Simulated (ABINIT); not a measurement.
# The crystal structure of Mg₂C

Mg₂C (space group Fm3̄m, No. 225); a = 5.427 Å. Cell and atoms were relaxed with PBEsol in ABINIT.

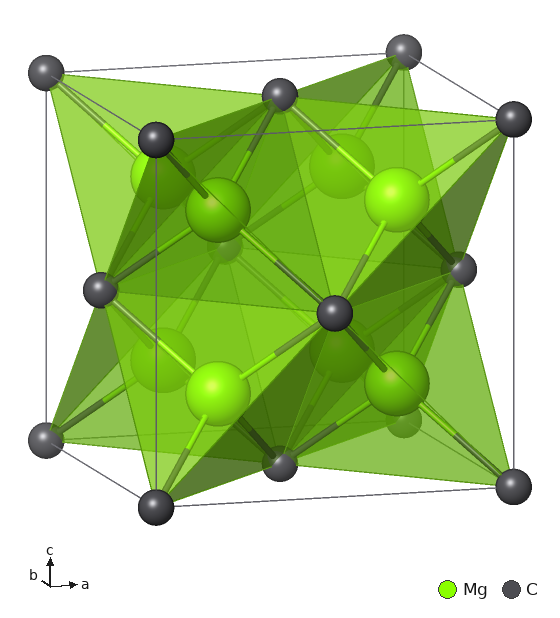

The Mg atoms sit inside the shaded polyhedra. The frame is the conventional cell.

Around each Mg lie four C, at the corners of a regular tetrahedron, 2.35 Å away. The MgC₄ tetrahedra share edges and corners with one another. Each C is bound to eight Mg. Taken together, the bonds run through the whole crystal in three dimensions.

With 4 formula units in a cell of 159.8 Å³ the density is 2.52 g/cm³. This arrangement was built for the calculation; it isn't taken from a measured crystal.

The run (ABINIT, relax cell and atoms, PBEsol, Mg2C, 3 atoms, k-mesh 6×6×6, cutoff 42 Ha) took 6.9 s on 4 MPI ranks of Intel Xeon 6975P-C (Granite Rapids), shared host.
